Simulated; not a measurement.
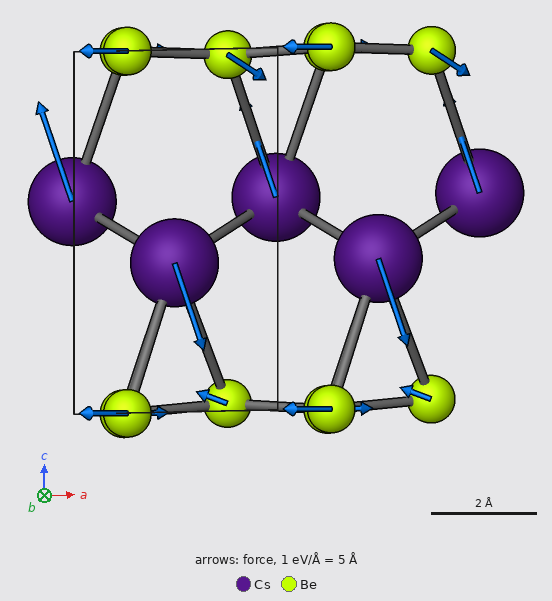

Starting geometry of crystalline CsBe2 (a generated structure, set up in P1) (coarse preliminary run) with the computed forces as blue arrows. Style: ball-and-stick. Shown: the cell of the calculation, repeated 2 × 1 × 1 with one cell outlined, along the b axis.

Computed with an electronic-structure code, DFT PBE, scalar-relativistic, plane waves, PAW. (plane-wave cutoff 420 eV; k-point mesh 4 × 4 × 4; occupations gaussian; smearing width 0.1 eV; no spin polarisation; cell and atoms relaxed; force threshold 0.04 eV/Å; at most 70 steps)

### Is this structure relaxed? If not, where do the atoms go?

It isn't relaxed: the largest force vector, on a Cs atom, is 0.41 eV/Å. The final displacements follow the starting forces only in part (cosine between the two patterns 0.78). After 13 accepted moves (15 points after the start) the energy has fallen by 314 meV per atom. Largest force component: 0.39 eV/Å at the start, 0.021 eV/Å at the end. The pressure goes from 1.01 to 0.06 GPa. The SCF was repeated twice at an unchanged geometry on a basis and grid sized afresh for the cell, which shifted the energy by 24.6 meV per atom at most. The largest moves relative to the cell, 1.53 Å, are those of Cs atoms. Largest moves by element: Cs 1.53 Å, Be 0.15 Å. The drawn cell changes as follows: a 3.901 → 3.805 Å (−2.5 %), b 4.778 → 4.342 Å (−9.1 %), c 6.934 → 11.281 Å (+62.7 %), β 88.8° → 87.3°, γ 89.4° → 90.0°; the volume changes by +44.1 %. Some distances before and after: Cs–Cs 3.336 → 5.883 Å, Cs–Cs 3.286 → 5.774 Å, Cs–Cs 3.314 → 5.797 Å, Cs–Cs 3.321 → 5.687 Å. Near contacts open: Cs–Cs (3.29 → 5.77 Å), Cs–Cs (3.31 → 5.80 Å), Cs–Cs (3.32 → 5.69 Å), Cs–Cs (3.34 → 5.88 Å). Bond angles that change, for instance: Be–Cs–Be 79.4° → 68.5°, Be–Cs–Be 71.3° → 61.3°, Be–Cs–Be 79.3° → 69.7°. The space group stays P1 (No. 1). Cost: 2.7 min on 1 thread of Arm Neoverse V2, on a shared host, peak memory 0.42 GiB.

Limits of the set-up: the k-point mesh may be coarse for a cell with partly filled bands.
